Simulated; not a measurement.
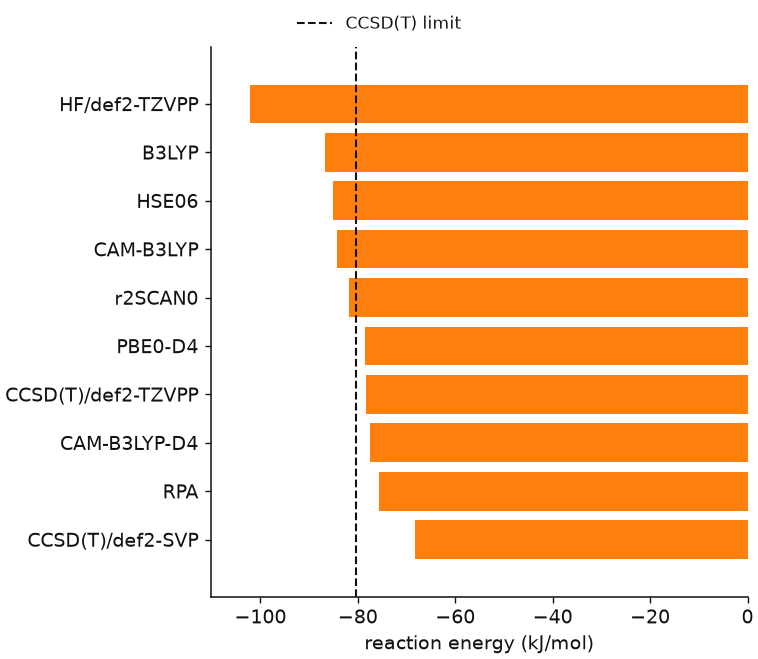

Electronic reaction energy of C₃H₈OS (COCSC) + H₂ ([H][H]) → C₂H₆S (CSC) + CH₄O (CO) (SMILES in brackets) at several levels (functionals in def2-TZVPP unless a basis is named), isolated molecules at PBE0-D4 triple-zeta geometries, minima by their frequencies, no zero-point or thermal terms. The line is frozen-core CCSD(T) at the basis limit (MP2 extrapolated from triple and quadruple zeta, plus CCSD(T) less MP2 in a smaller set). RPA holds a correlation term that converges slowly with the basis, so part of the distance to the limit is basis error. No dispersion term is added to B3LYP, HSE06, CAM-B3LYP and r2SCAN0. The distance of CCSD(T)/def2-TZVPP and CCSD(T)/def2-SVP to the limit includes basis error.

What do zero-point energy and temperature add?

Answer. Zero-point change 20.0 kJ/mol; at 298.15 K and 1 bar the CCSD(T) limit plus thermal terms gives an enthalpy of reaction of −63.5 and a free energy of −77.0 kJ/mol (harmonic PBE0-D4 modes, ideal gas).

Which level comes closest to the line (CCSD(T) limit), and which misses most?

Answer. Closest r2SCAN0 (−81.9 kJ/mol), against −80.3 kJ/mol; farthest HF/def2-TZVPP (−102.1 kJ/mol).

Known limits of this run: one conformer of each flexible molecule.
